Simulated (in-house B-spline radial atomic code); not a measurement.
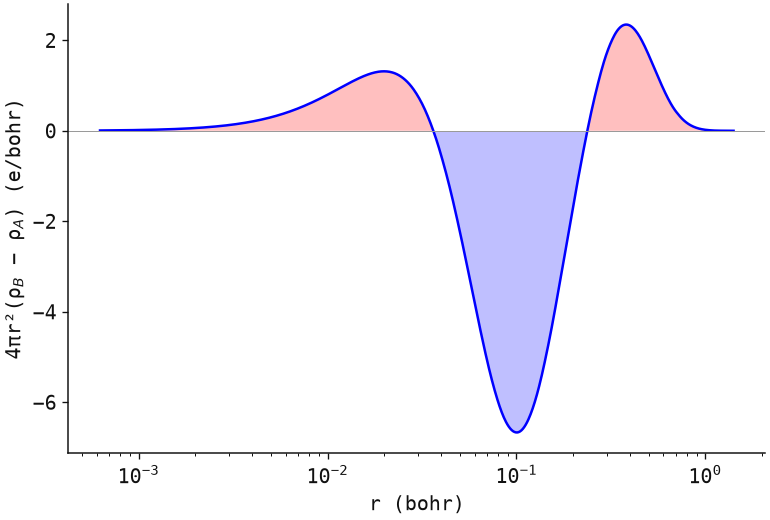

Ge²⁴⁺ (Z = 32, 8 electrons) was computed in two configurations: [He] 2s1 2p5 (open shells shared over both j by 2j + 1); [He] 2s2 2p3 3d1 (open shells shared over both j by 2j + 1). Level of theory: Dirac-Hartree-Fock, average of configuration, Fermi nucleus, basis-set limit. Computed with an in-house B-spline radial code.

The plot shows the radial density of run B less that of run A; on the logarithmic r axis, areas aren't charges.

> Which run is A and which is B? Where does the charge move?

A is [He] 2s1 2p5 (open shells shared over both j by 2j + 1); B is [He] 2s2 2p3 3d1 (open shells shared over both j by 2j + 1). B holds 0.75 electrons more than A where the difference is positive (most at r = 0.38 bohr) and 0.75 electrons fewer where it is negative (most at r = 0.10 bohr), with no net change. The energy of B less that of A is 1317 eV.

Cost: of two timed runs behind this, the shorter took 0.48 s of wall time and the longer 0.61 s, on one thread (processor not recorded).
